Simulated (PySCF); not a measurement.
**Geometry relaxation, with input and output: C₃H₉CuN (charge +1)**

C₃H₉CuN, charge +1, computed with PBE0-D3(BJ)/def2-SVP geometry optimisation, gas phase (PySCF 2.14.0).

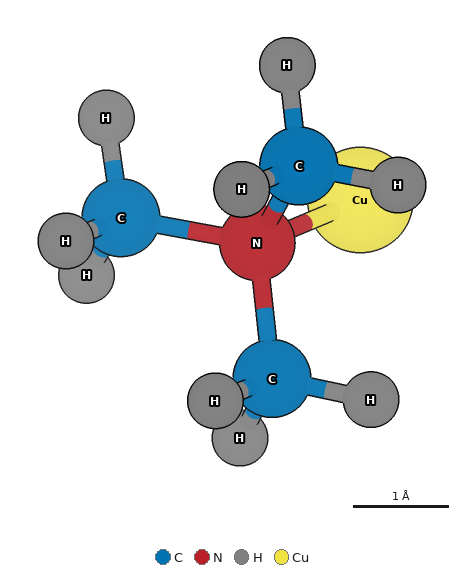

Fig. 1: The starting structure (ball-and-stick view, seen at a tilt). Sticks mark near contacts. Bond lengths as drawn: Cu–N 2.02 Å, C–H 1.09 Å and C–N 1.48 Å.

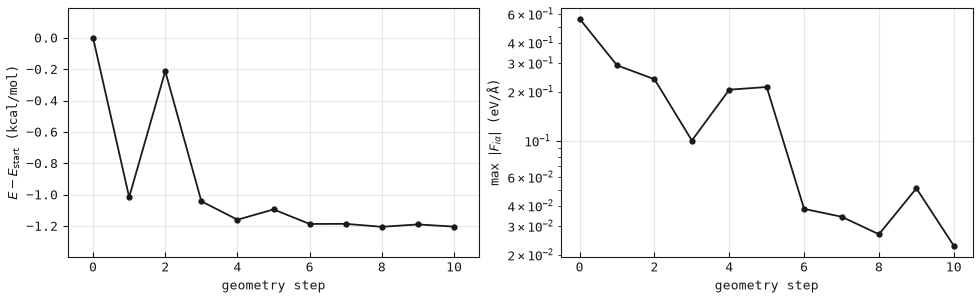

Fig. 2: Progress of the relaxation, step by step (steps are counted from 0).

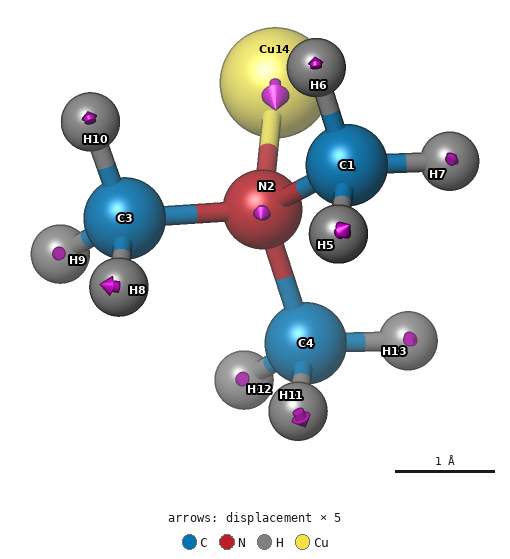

Fig. 3: The starting structure with the displacements as pink arrows, magnified 5 times (ball-and-stick view, seen at a tilt). The two geometries are laid on each other by the best rigid fit. After 10 geometry steps the energy has fallen by 1.20 kcal/mol. The largest force component goes from 0.56 to 0.023 eV/Å. The largest move after the best rigid fit is that of Cu14, 0.091 Å. Largest moves by element: Cu 0.091 Å, H 0.042 Å, N 0.033 Å, C 0.014 Å. Among the contacts that change: N2–Cu14 2.015 → 1.957 Å, C1–H5 1.093 → 1.104 Å. (Atoms are counted from 1 in the order of the input.)

These pictures come from the run below.

## The input
```
{"job": {"xc": "PBE0", "basis": "def2-SVP", "d3": "d3bj", "grid": 1, "kind": "geom"}, "charge": 1, "multiplicity": 1}
C     -0.335142     1.306999     0.360863
N     -0.126946    -0.132885     0.625665
C      1.292331    -0.450898     0.359696
C     -0.957662    -0.901133    -0.326181
H     -0.059014     1.543664    -0.669628
H      0.278863     1.903410     1.031729
H     -1.380801     1.566247     0.509751
H      1.547583    -0.197841    -0.672111
H      1.472970    -1.512284     0.512805
H      1.934642     0.119186     1.026629
H     -0.682062    -0.650813    -1.353428
H     -0.809658    -1.967877    -0.175985
H     -2.008899    -0.664430    -0.180358
Cu    -0.615238    -0.587519     2.527108
```

The first line tells a small driver script what to run in PySCF; the rest is the geometry in Å.

Launch command:
```bash
OMP_NUM_THREADS=1 python <driver script> task.json out
```

## Log
```
step   0  E = -1813.96143578  max force = 0.010892
step   1  E = -1813.96305489  max force = 0.005647
step   2  E = -1813.96177547  max force = 0.004644
step   3  E = -1813.96309682  max force = 0.001952
step   4  E = -1813.96328415  max force = 0.004003
step   5  E = -1813.96317954  max force = 0.004157
step   6  E = -1813.96332737  max force = 0.000743
step   7  E = -1813.96332596  max force = 0.000665
step   8  E = -1813.96335639  max force = 0.000520
step   9  E = -1813.96333180  max force = 0.000995
step  10  E = -1813.96335441  max force = 0.000442
optimisation converged
```

## Trajectory as extended XYZ (Å, eV, eV/Å), 8 of the 11 frames kept, from step=0 to step=10
```
14
Properties=species:S:1:pos:R:3:forces:R:3 step=0 energy=-49360.40486
C    -0.3351    1.3070    0.3609   -0.0365  -0.3115   0.3284
N    -0.1270   -0.1329    0.6257    0.0410   0.0395  -0.1771
C     1.2923   -0.4509    0.3597   -0.3071  -0.0147   0.3291
C    -0.9577   -0.9011   -0.3262    0.0654   0.0616   0.4410
H    -0.0590    1.5437   -0.6696    0.0908   0.0543  -0.3351
H     0.2789    1.9034    1.0317    0.2238   0.2159   0.2287
H    -1.3808    1.5662    0.5098   -0.3681   0.0981   0.0457
H     1.5476   -0.1978   -0.6721    0.0596   0.0879  -0.3407
H     1.4730   -1.5123    0.5128    0.0666  -0.3784   0.0456
H     1.9346    0.1192    1.0266    0.2354   0.2101   0.2329
H    -0.6821   -0.6508   -1.3534    0.1052   0.0968  -0.3266
H    -0.8097   -1.9679   -0.1760    0.0609  -0.3847   0.0444
H    -2.0089   -0.6644   -0.1804   -0.3795   0.0896   0.0438
Cu   -0.6152   -0.5875    2.5271    0.1426   0.1355  -0.5601
14
Properties=species:S:1:pos:R:3:forces:R:3 step=1 energy=-49360.44891
C    -0.3091    1.3204    0.3114   -0.0048   0.0783  -0.0705
N    -0.1314   -0.1171    0.6012    0.0537   0.0566  -0.2265
C     1.2900   -0.4818    0.4441    0.0624   0.0088  -0.0417
C    -0.9522   -0.9172   -0.3295   -0.0397  -0.0079  -0.0893
H    -0.0070    1.5387   -0.7290   -0.0061  -0.0106   0.0345
H     0.3116    1.9252    0.9871   -0.0122  -0.0193  -0.0015
H    -1.3637    1.6049    0.4337    0.0171  -0.0018  -0.0111
H     1.6146   -0.2648   -0.5897    0.0086  -0.0170   0.0385
H     1.4366   -1.5531    0.6368   -0.0308   0.0110   0.0217
H     1.9153    0.1004    1.1345   -0.0256   0.0009   0.0037
H    -0.6596   -0.6985   -1.3724   -0.0091  -0.0156   0.0335
H    -0.8042   -1.9901   -0.1453   -0.0003   0.0212   0.0288
H    -2.0163   -0.6709   -0.2079    0.0175   0.0027  -0.0105
Cu   -0.7549   -0.4144    2.4014   -0.0305  -0.1072   0.2904
14
Properties=species:S:1:pos:R:3:forces:R:3 step=3 energy=-49360.45005
C    -0.3462    1.3216    0.3707    0.0106   0.0550  -0.0140
N    -0.1234   -0.1204    0.5922    0.0296  -0.0401   0.0423
C     1.3001   -0.4498    0.3694    0.0554   0.0007  -0.1004
C    -0.9743   -0.9037   -0.3258    0.0053  -0.0344  -0.0687
H    -0.0811    1.5838   -0.6704   -0.0165   0.0004   0.0644
H     0.2819    1.9146    1.0517   -0.0359  -0.0386  -0.0323
H    -1.4033    1.5762    0.5357    0.0548  -0.0330   0.0087
H     1.5894   -0.2033   -0.6693   -0.0067  -0.0198   0.0580
H     1.4699   -1.5247    0.5337    0.0020   0.0697  -0.0211
H     1.9358    0.1303    1.0552   -0.0395  -0.0363  -0.0453
H    -0.7185   -0.6616   -1.3742   -0.0199  -0.0267   0.0559
H    -0.8147   -1.9806   -0.1661   -0.0140   0.0629  -0.0182
H    -2.0353   -0.6639   -0.1624    0.0649  -0.0090   0.0134
Cu   -0.5119   -0.6346    2.4333   -0.0899   0.0490   0.0572
14
Properties=species:S:1:pos:R:3:forces:R:3 step=4 energy=-49360.45515
C    -0.3313    1.3223    0.3459   -0.0018  -0.0561   0.0278
N    -0.1238   -0.1197    0.5918   -0.0365  -0.0295   0.1489
C     1.2991   -0.4616    0.3887   -0.0444  -0.0032   0.0390
C    -0.9651   -0.9110   -0.3295    0.0202   0.0192   0.0558
H    -0.0511    1.5716   -0.6917    0.0039   0.0121  -0.0175
H     0.2910    1.9157    1.0287    0.0047   0.0096   0.0035
H    -1.3871    1.5839    0.4954   -0.0077   0.0035   0.0011
H     1.6013   -0.2313   -0.6469   -0.0006   0.0060  -0.0222
H     1.4588   -1.5329    0.5696    0.0126  -0.0053  -0.0027
H     1.9285    0.1213    1.0743    0.0123   0.0003  -0.0011
H    -0.6944   -0.6868   -1.3752    0.0042   0.0012  -0.0210
H    -0.8142   -1.9838   -0.1511   -0.0031  -0.0110  -0.0047
H    -2.0245   -0.6630   -0.1819   -0.0095   0.0010  -0.0012
Cu   -0.6218   -0.5441    2.4577    0.0457   0.0521  -0.2059
14
Properties=species:S:1:pos:R:3:forces:R:3 step=6 energy=-49360.45633
C    -0.3451    1.3129    0.3942    0.0135   0.0007  -0.0125
N    -0.1092   -0.1316    0.5966   -0.0279   0.0382  -0.0349
C     1.3091   -0.4464    0.3323    0.0098  -0.0164   0.0245
C    -0.9711   -0.9100   -0.3161    0.0084  -0.0130  -0.0008
H    -0.0894    1.5961   -0.6416   -0.0058   0.0013  -0.0031
H     0.2807    1.8994    1.0804    0.0039  -0.0002  -0.0024
H    -1.4021    1.5531    0.5707   -0.0005  -0.0006   0.0056
H     1.5646   -0.1932   -0.7113   -0.0041   0.0040   0.0006
H     1.4950   -1.5177    0.4868   -0.0004  -0.0034  -0.0021
H     1.9575    0.1346    1.0015    0.0018   0.0002   0.0034
H    -0.7212   -0.6739   -1.3650   -0.0065   0.0065  -0.0009
H    -0.8196   -1.9859   -0.1557    0.0051  -0.0014  -0.0038
H    -2.0271   -0.6622   -0.1444   -0.0021  -0.0030   0.0079
Cu   -0.5512   -0.5887    2.4435    0.0049  -0.0130   0.0183
14
Properties=species:S:1:pos:R:3:forces:R:3 step=7 energy=-49360.45629
C    -0.3326    1.3200    0.3397   -0.0057   0.0235   0.0129
N    -0.1155   -0.1179    0.5967    0.0342  -0.0173  -0.0121
C     1.3018   -0.4609    0.3581    0.0035   0.0227  -0.0283
C    -0.9797   -0.9206   -0.2917   -0.0097   0.0075  -0.0032
H    -0.0767    1.5636   -0.7063    0.0004  -0.0136   0.0044
H     0.3020    1.9228    1.0037   -0.0041   0.0026  -0.0121
H    -1.3865    1.5793    0.5101    0.0099   0.0025   0.0001
H     1.5742   -0.2296   -0.6867    0.0070  -0.0088   0.0090
H     1.4688   -1.5324    0.5331   -0.0077   0.0063   0.0063
H     1.9509    0.1224    1.0254   -0.0016  -0.0008  -0.0112
H    -0.7405   -0.7018   -1.3472   -0.0039  -0.0070   0.0058
H    -0.8194   -1.9923   -0.1124    0.0013   0.0075   0.0094
H    -2.0361   -0.6765   -0.1155    0.0074  -0.0004   0.0004
Cu   -0.5401   -0.4919    2.4655   -0.0311  -0.0247   0.0187
14
Properties=species:S:1:pos:R:3:forces:R:3 step=9 energy=-49360.45645
C    -0.3355    1.3185    0.3613    0.0198  -0.0279  -0.0198
N    -0.1051   -0.1219    0.5985   -0.0472   0.0472   0.0111
C     1.3078   -0.4514    0.3247    0.0042  -0.0292   0.0511
C    -0.9839   -0.9195   -0.2806    0.0233  -0.0074   0.0080
H    -0.0888    1.5707   -0.6844   -0.0083   0.0139  -0.0083
H     0.3009    1.9194    1.0243    0.0134   0.0033   0.0054
H    -1.3886    1.5701    0.5422   -0.0143  -0.0022   0.0091
H     1.5581   -0.2169   -0.7240   -0.0164   0.0070  -0.0169
H     1.4851   -1.5216    0.4947    0.0109  -0.0077   0.0005
H     1.9665    0.1342    0.9795    0.0097   0.0050   0.0050
H    -0.7550   -0.7059   -1.3388   -0.0013   0.0054  -0.0124
H    -0.8274   -1.9912   -0.0993    0.0000  -0.0102  -0.0061
H    -2.0365   -0.6693   -0.0938   -0.0114   0.0033   0.0083
Cu   -0.5267   -0.5305    2.4672    0.0174  -0.0004  -0.0351
14
Properties=species:S:1:pos:R:3:forces:R:3 step=10 energy=-49360.45706
C    -0.3317    1.3203    0.3519    0.0089  -0.0136  -0.0082
N    -0.1111   -0.1198    0.5974   -0.0210   0.0227   0.0073
C     1.3048   -0.4569    0.3474    0.0012  -0.0132   0.0217
C    -0.9796   -0.9171   -0.2922    0.0103  -0.0044   0.0042
H    -0.0784    1.5674   -0.6936   -0.0040   0.0069  -0.0035
H     0.3043    1.9205    1.0161    0.0068   0.0011   0.0028
H    -1.3847    1.5782    0.5262   -0.0075  -0.0011   0.0040
H     1.5713   -0.2254   -0.6983   -0.0078   0.0018  -0.0089
H     1.4750   -1.5277    0.5218    0.0056  -0.0030   0.0016
H     1.9563    0.1274    1.0107    0.0042   0.0031   0.0019
H    -0.7419   -0.6994   -1.3478    0.0012   0.0020  -0.0057
H    -0.8221   -1.9891   -0.1129   -0.0017  -0.0045  -0.0024
H    -2.0345   -0.6699   -0.1140   -0.0057   0.0027   0.0030
Cu   -0.5570   -0.5239    2.4596    0.0094  -0.0004  -0.0176
```

## Summary

- outcome: converged
- total energy: −1813.963354 hartree
- point group: C3v
- hardware: 1 CPU thread, shared host
- wall time: 2.2 min
- peak memory: 0.54 GiB

Hardware: one thread of Arm Neoverse N1. The machine was shared with other jobs.
